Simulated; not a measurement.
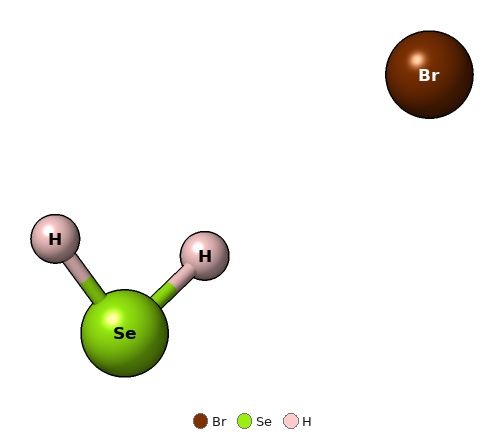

State: charge −1, singlet. Geometry: a pair of rigid molecules at a changed separation. Properties computed with RKS PBE0-D4/def2-TZVPPD.

### Estimate the HOMO energy (Kohn–Sham orbital).

−1.26 eV.

The PBE0-D4/def2-TZVPPD run behind this (4 atoms in its input) took 2.2 s (wall time) on 2 threads (processor not recorded). The program was a development build.
